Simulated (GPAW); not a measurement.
# GeS and SnS side by side

GeS and SnS in single layers of one structure, both computed with LDA in GPAW. They differ in one element alone, Ge and Sn, which stand in one column of the periodic table. Each panel has its zero at its own valence-band top.

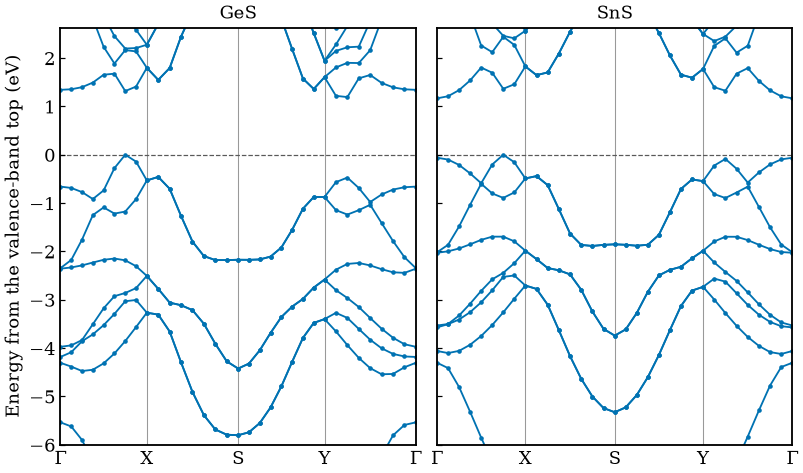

```
compound  a (Å)  gap on the path (eV)      kind                                     valence top                               conduction bottom
     GeS   3.93                  1.19  indirect  between X and Γ (about 25 % of the way from X)  between Y and Γ (about 25 % of the way from Y)
     SnS   4.02                  1.17  indirect  between X and Γ (about 25 % of the way from X)                                               Γ
```

From GeS to SnS the gap falls, from 1.19 to 1.17 eV. Both gaps are indirect on this path. Spin–orbit coupling is left out, which matters most for the heaviest of them.

Measured cost of this study's runs, whether or not they are used above (GPAW, LDA, 4 atoms, cutoff 450 eV), on shared hosts:

| run | formula | k-mesh | hardware | wall time |
| --- | --- | --- | --- | --- |
| SCF | GeS | 8×10×1 | 4 MPI ranks of Arm Neoverse V1 | 12 s |
| bands | GeS | – | 4 MPI ranks of Arm Neoverse V1 | 12 s |
| SCF | SnS | 8×8×1 | 16 MPI ranks of Arm Neoverse V2 | 7.4 s |
| bands | SnS | – | 16 MPI ranks of Arm Neoverse V2 | 8.5 s |

Each time is that of one step. Some steps read the files of earlier runs, which need not all be listed here.
